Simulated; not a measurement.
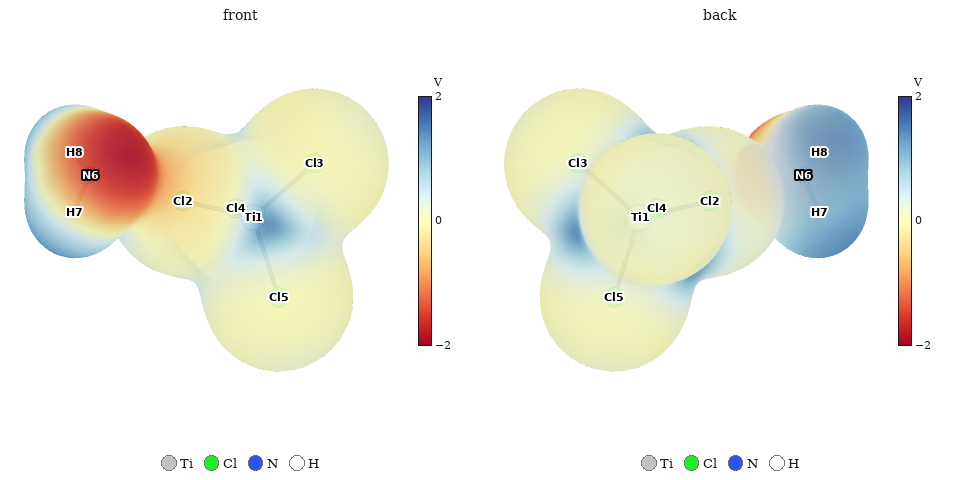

Figure. Cl4Ti···NH2 (doublet). The molecular electrostatic potential painted on the density surface at 0.002 e/bohr³, seen from the front and from behind; the colour scale runs from red (negative) to blue (positive).

Computed with UKS PBE/def2-SVP.

Input

```
crystal:
  periodic: [false, false, false]
  atoms:
    - { symbol: Ti, position_ang: [0.005045, -0.003176, -0.101646] }
    - { symbol: Cl, position_ang: [0.043101, -0.025349, 2.215714] }
    - { symbol: Cl, position_ang: [2.035316, 0.007099, -0.865677] }
    - { symbol: Cl, position_ang: [-1.030329, 1.776325, -0.789859] }
    - { symbol: Cl, position_ang: [-1.031902, -1.765386, -0.828408] }
    - { symbol: "N", position_ang: [0.364239, -0.234332, 5.121473] }
    - { symbol: H, position_ang: [-0.62543, -0.552756, 5.253921] }
    - { symbol: H, position_ang: [0.24226, 0.797575, 5.256883] }
magnetization:
  spin_polarized: true
  initial_magnetization: 1
basis:
  gaussian: { orbitals: def2-SVP }
hamiltonian:
  xc: pbe
relax:
  f_tol: 0.03
  max_steps: 50
output:
  orbitals: {}
```

Launched as:

```sh
dft run input.yaml --threads 4 --pin off --max-ram 5120MiB --backend cpu --events-out ev --progress --plain --runs-dir out
```

The fields are those of the run's last geometry, not of the input's.

Where is the surface potential most negative and most positive?

The most negative region (about −1.8 V) lies over N6, the most positive (about +1.4 V) over Ti1, H7 and H8. N6 is a likely acceptor of a hydrogen bond.

Time and hardware: the PBE/def2-SVP relaxation behind this (8 atoms in its input) took 20 s of wall time on 4 threads of Intel Xeon at 2.6 GHz (Ice Lake), with a peak memory of 0.26 GiB. The host was shared with other jobs. The program was a development build.
